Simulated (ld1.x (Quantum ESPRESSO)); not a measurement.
# Li: generating and testing an ultrasoft potential

Aim: build the potential from the settings below, then test how well it stands in for the atom: other configurations, scattering, ghost states and the plane-wave cutoff that it needs.

Program: ld1.x (Quantum ESPRESSO) 7.5. Reference atom: PBE, scalar-relativistic, spherical and spin-unpolarised. All values are calculated.

**1. The design**

Typed settings, in words:

```json
{"element": "lithium (Li, Z = 3)", "type": "ultrasoft", "frozen core": "none", "valence charge": "3", "reference configuration": "1s2 2s1 2p0", "partial waves": "1s (bound): rcut 0.95, rcutus 1.25 bohr; 2s (bound): rcut 0.95, rcutus 1.25 bohr; 2p (bound, empty): rcut 4.45, rcutus 4.70 bohr; 2p channel at 0.7 Ry: rcut 4.45, rcutus 4.70 bohr; 3d channel at 0.15 Ry: rcut 3.55, rcutus 3.80 bohr; 3d channel at 1 Ry: rcut 3.55, rcutus 3.80 bohr", "local potential": "all-electron potential smoothed inside 1.40 bohr (lloc = -1)", "core correction": "not asked for", "augmentation charge": "PSQ, radius 0.95 bohr"}
```

The nodes and maxima of the atom's own shells, from an earlier all-electron run, set the scale for the radii.

All-electron outer shells of the reference configuration (PBE, scalar-relativistic, ld1.x):

```
shell  level (eV)  outermost node (bohr)  outermost maximum (bohr)
   1s      -51.85                      –                      0.36
   2s       -2.87                   0.83                      3.12
   2p       -1.09                      –                      3.81
```

**2. Generating the potential**

Contents of Li.in:

```
 &input
   title='Li', zed=3., rel=1, dft='PBE', iswitch=3,
   config='[He] 2s1 2p0 3d-2',
   nld=3, rlderiv=5.10, eminld=-6.0, emaxld=5.0, deld=0.02
 /
 &inputp
   pseudotype=3, tm=.true., lloc=-1, rcloc=1.40,
   nlcc=.false.,
   which_augfun='PSQ', rmatch_augfun=0.95,
   file_pseudopw='Li.UPF', file_wfcaegen='ae.wfc', file_wfcncgen='nc.wfc', file_beta='beta', file_chi='chi', file_wfcusgen='us.wfc'
 /
6
1S  1  0   2.00   0.00  0.95  1.25  0.0
2S  2  0   1.00   0.00  0.95  1.25  0.0
2P  2  1   0.00   0.00  4.45  4.70  0.0
2P  2  1   0.00   0.70  4.45  4.70  0.0
3D  3  2  -2.00   0.15  3.55  3.80  0.0
3D  3  2  -2.00   1.00  3.55  3.80  0.0
 &test
   configts(1)='1s2 2s1 2p0'
 /
```

On the command line:

```sh
$ ld1.x < Li.in > Li.out
```

Output in Li.out (without the banner and most projector matrices):

```text
     Program LD1 v.7.5
     --------------------------- All-electron run ----------------------------

     Li
     scalar relativistic calculation

     atomic number is  3.00
     dft =PBE   lsd =0 sic =0 latt =0  beta=0.20 tr2=1.0E-14
     Exchange-correlation= PBE
                           (   1   4   3   4   0   0   0)
     mesh =1017 r(mesh) =  99.62247 a.u. xmin = -7.00 dx = 0.01250
     1 Ry =  13.60569312 eV, c = 137.03599908

     n l     nl                  e(Ry)          e(Ha)          e(eV)
     1 0     1S 1( 2.00)        -3.8112        -1.9056       -51.8546
     2 0     2S 1( 1.00)        -0.2113        -0.1056        -2.8742
     2 1     2P 1( 0.00)        -0.0801        -0.0401        -1.0900

     final scf error:  3.9E-15 reached in  30 iterations

     Etot =     -14.904546 Ry,      -7.452273 Ha,    -202.786677 eV

     Ekin =      14.808355 Ry,       7.404177 Ha,     201.477929 eV
     Encl =     -34.203215 Ry,     -17.101608 Ha,    -465.358450 eV
     Eh   =       8.064463 Ry,       4.032231 Ha,     109.722603 eV
     Exc  =      -3.574148 Ry,      -1.787074 Ha,     -48.628759 eV

     normalization and overlap integrals

     s(1S/1S) =  1.000000  <r> =   0.5819  <r2> =    0.4657  r(max) =   0.3593
     s(2S/2S) =  1.000000  <r> =   3.9071  <r2> =   18.2004  r(max) =   3.1233
     s(2P/2P) =  1.000000  <r> =   5.0407  <r2> =   31.4579  r(max) =   3.8148

     ------------------------ End of All-electron run ------------------------

     --------------------- Generating US pseudopotential ---------------------

      Generating local potential from pseudized AE potential:
      Matching radius rcloc =   1.4000

      Local pseudo, rcloc= 1.386 Estimated cut-off energy=    12.02 Ry
      Wfc-us  1S rcutus= 1.254  Estimated cut-off energy=    32.93 Ry
      Wfc-us  2S rcutus= 1.254  Estimated cut-off energy=    71.75 Ry
      Wfc-us  2P rcutus= 4.718  Estimated cut-off energy=     3.44 Ry
      Wfc-us  2P rcutus= 4.718  Estimated cut-off energy=     7.57 Ry
      Wfc-us  3D rcutus= 3.767  Estimated cut-off energy=     7.33 Ry
      Wfc-us  3D rcutus= 3.767  Estimated cut-off energy=     8.72 Ry

     Q pseudized with Bessel functions
     Expected ecutrho=     396.5801 due to l1=  1   l2=  2

     ------------------- End of pseudopotential generation -------------------

     [... the all-electron block is printed once more ...]


     Computing logarithmic derivative in   5.11745
     Computing logarithmic derivative in   5.11745
     Computing the partial wave expansion
     R is outside the sphere for l=    0 j= 0.00
     R is outside the sphere for l=    0 j= 0.00
     R is outside the sphere for l=    1 j= 0.00
     R is outside the sphere for l=    1 j= 0.00
     R is outside the sphere for l=    2 j= 0.00
     R is outside the sphere for l=    2 j= 0.00

     ---------------------- Testing the pseudopotential ----------------------

     Li
     scalar relativistic calculation

     atomic number is  3.00   valence charge is  3.00
     dft =PBE   lsd =0 sic =0 latt =0  beta=0.20 tr2=1.0E-14
     mesh =1017 r(mesh) =  99.62247 xmin = -7.00 dx = 0.01250

     n l     nl             e AE (Ry)        e PS (Ry)    De AE-PS (Ry)
     1 0     1S   1( 2.00)       -3.81124       -3.81123       -0.00001
     2 0     2S   1( 1.00)       -0.21125       -0.21125       -0.00000
     2 1     2P   1( 0.00)       -0.08011       -0.08011       -0.00000

     eps = 6.3E-16  iter =  4

     Etot =     -14.904546 Ry,      -7.452273 Ha,    -202.786677 eV
     Etotps =   -14.563703 Ry,      -7.281852 Ha,    -198.149276 eV

     Ekin =       4.593421 Ry,       2.296710 Ha,      62.496670 eV
     Encl =     -18.377074 Ry,      -9.188537 Ha,    -250.032824 eV
     Ehrt =       7.677295 Ry,       3.838648 Ha,     104.454926 eV
     Ecxc =      -3.353944 Ry,      -1.676972 Ha,     -45.632730 eV
     Epseu=      -5.103402 Ry,      -2.551701 Ha,     -69.435318 eV

     ---------------------- End of pseudopotential test ----------------------
```

It took 1.1 s on 1 thread of Neoverse-V1, shared host. (Generation and the later configuration tests together.)

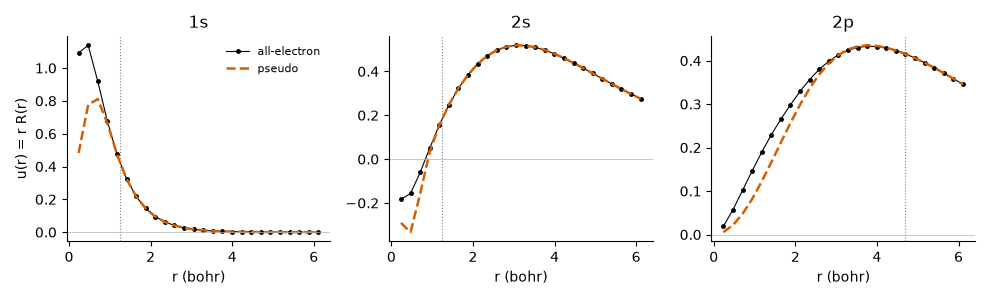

All-electron and pseudo partial waves (1s, 2s, 2p), with the matching radii dotted. The curves join 26 sampled radii.

**3. Testing the new file in other configurations**

Contents of Li.test.in:

```
 &input
   title='Li', zed=3., rel=1, dft='PBE', iswitch=2,
   config='[He] 2s1 2p0 3d-2'
 /
 &test
   file_pseudo='Li.UPF', nconf=5,
   configts(1)='1s2 2s1 2p0',
   configts(2)='1s2 2s0 2p0',
   configts(3)='1s2 2s0.5 2p0',
   configts(4)='1s2 2s0 2p1',
   configts(5)='1s1 2s1 2p0'
 /
```

On the command line:

```sh
$ ld1.x < Li.test.in > Li.test.out
```

Li.test.out, the pseudopotential blocks, each with the warnings that came before it:

```text
     ---------------------- Testing the pseudopotential ----------------------

     Li
     scalar relativistic calculation

     atomic number is  3.00   valence charge is  3.00
     dft =PBE   lsd =0 sic =0 latt =0  beta=0.20 tr2=1.0E-14
     mesh =1017 r(mesh) =  99.62247 xmin = -7.00 dx = 0.01250

     n l     nl             e AE (Ry)        e PS (Ry)    De AE-PS (Ry)
     1 0     1S   1( 2.00)       -3.81124       -3.81123       -0.00001
     2 0     2S   1( 1.00)       -0.21125       -0.21125       -0.00000
     2 1     2P   1( 0.00)       -0.08011       -0.08011       -0.00000

     eps = 6.3E-16  iter =  4

     Etot =     -14.904546 Ry,      -7.452273 Ha,    -202.786677 eV
     Etotps =   -14.563703 Ry,      -7.281852 Ha,    -198.149276 eV

     Ekin =       4.593421 Ry,       2.296710 Ha,      62.496670 eV
     Encl =     -18.377074 Ry,      -9.188537 Ha,    -250.032824 eV
     Ehrt =       7.677295 Ry,       3.838648 Ha,     104.454926 eV
     Ecxc =      -3.353944 Ry,      -1.676972 Ha,     -45.632730 eV
     Epseu=      -5.103402 Ry,      -2.551701 Ha,     -69.435318 eV

     ---------------------- End of pseudopotential test ----------------------

     BEWARE! Errors in PS-KS equations
     Warning: n=1, l=0 expected 0 nodes, found 1
     Warning: n=2, l=0 expected 1 nodes, found 2
     Warning: n=2, l=1 expected 0 nodes, found 3
     ---------------------- Testing the pseudopotential ----------------------

     Li
     [...]
     n l     nl             e AE (Ry)        e PS (Ry)    De AE-PS (Ry)
     1 0     1S   1( 2.00)       -4.44039       -4.43743       -0.00296
     2 0     2S   1( 0.00)       -0.49921       -0.49921        0.00000
     2 1     2P   1( 0.00)       -0.34903       -0.34903        0.00000

     eps = 1.0E-19  iter = 17

     Etot =     -14.515244 Ry,      -7.257622 Ha,    -197.489960 eV
     Etotps =    -8.874858 Ry,      -4.437429 Ha,    -120.748599 eV
     dEtot_ae =       0.389301 Ry
     dEtot_ps =       5.688845 Ry,   Delta E=      -5.299543 Ry

     [...]
     ---------------------- End of pseudopotential test ----------------------

     ---------------------- Testing the pseudopotential ----------------------

     Li
     [...]
     n l     nl             e AE (Ry)        e PS (Ry)    De AE-PS (Ry)
     1 0     1S   1( 2.00)       -4.09819       -4.09718       -0.00101
     2 0     2S   1( 0.50)       -0.39271       -0.39268       -0.00003
     2 1     2P   1( 0.00)       -0.24582       -0.24431       -0.00151

     eps = 2.7E-15  iter =  7

     Etot =     -14.753971 Ry,      -7.376986 Ha,    -200.738002 eV
     Etotps =   -14.413134 Ry,      -7.206567 Ha,    -196.100675 eV
     dEtot_ae =       0.150575 Ry
     dEtot_ps =       0.150569 Ry,   Delta E=       0.000005 Ry

     [...]
     ---------------------- End of pseudopotential test ----------------------
```

3 tests gave no usable energy difference (1s2 2s0 2p0; 1s2 2s0 2p1; 1s1 2s1 2p0); the test run stopped with "negative rho".

Excitation and ionisation energies from 1s2 2s1 2p0, with the error of the potential.

| valence configuration | charge | ΔE all-electron (eV) | error AE − PS (meV) |
| --- | --- | --- | --- |
| 1s2 2s0.5 2p0 | +0.5 | 2.049 | +0.1 |

**4. Scattering by logarithmic derivatives**

Taken from the files of the generation run. The phase is arctan(r·u′/u) with u = r·R, unwrapped, with energies in Ry. A pole is an energy at which the radial function vanishes at the test radius. The pseudo phase is shifted by a multiple of π to meet the all-electron one at the reference energy. Levels narrower than the energy grid can be missing from the poles. Left out: p, d, where the overlap operator is not positive , so their phases aren't trusted. The last column is the largest difference on the grid between −1 and +1 Ry.

| channel | radius (bohr) | reference (Ry) | poles AE | poles PS | window around the reference with phases within 0.05 rad (Ry) | largest difference near zero (rad) |
| --- | --- | --- | --- | --- | --- | --- |
| s | 5.12 | -0.21 | -0.04, 1.43, 3.79 | -0.04, 1.43, 3.79 | the whole range | 0.000 |

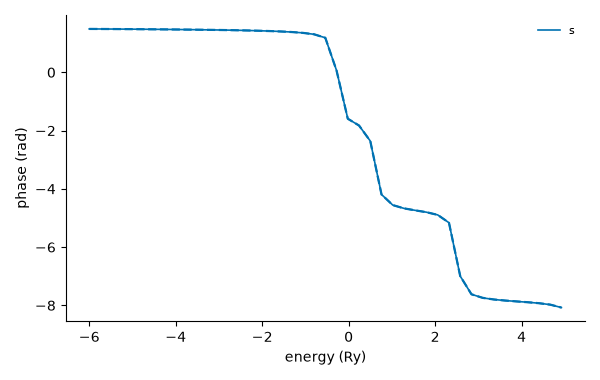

Phases by channel: all-electron solid, pseudo dashed.

**5. Cutoff and ghost test in a Bessel basis**

This step uses the generator's waves and projectors in a separate script. Basis: spherical Bessel functions vanishing at 20 bohr, q² up to the cutoff; potential fixed at the reference.

No cutoffs are read. The overlap operator is not positive in p, d (lowest eigenvalue -101.547), so the test is not defined there. The ghost test is not conclusive.

**6. Summary of results**

```
                                                quantity                                           value
                                                 cutoffs                                  not determined
                                            bound ghosts                                  not determined
                            largest test error (AE − PS)  +0.1 meV, for 1s2 2s0.5 2p0 (3 tests unsolved)
largest phase difference near zero energy, channels read                                       0.000 rad
         lowest eigenvalue of the overlap (Bessel basis)                                    -101.547 (d)
               density cutoff estimated by the generator                                          397 Ry
```

The overlap operator is not positive definite in p, d, so a plane-wave run would break down once the basis is large enough. The worst unpolarised test, 1s2 2s0.5 2p0, is off by 0.1 meV on 2.0 eV; by total energies transferability rates as very good where solved. The test run broke off, so later configurations gave nothing; the verdict rests on few tests. No cutoffs are read. Ghosts could not be judged. Near zero energy the phases of the channels with partial waves that could be evaluated agree within 0.001 rad. All of this concerns the isolated atom, not yet a solid.
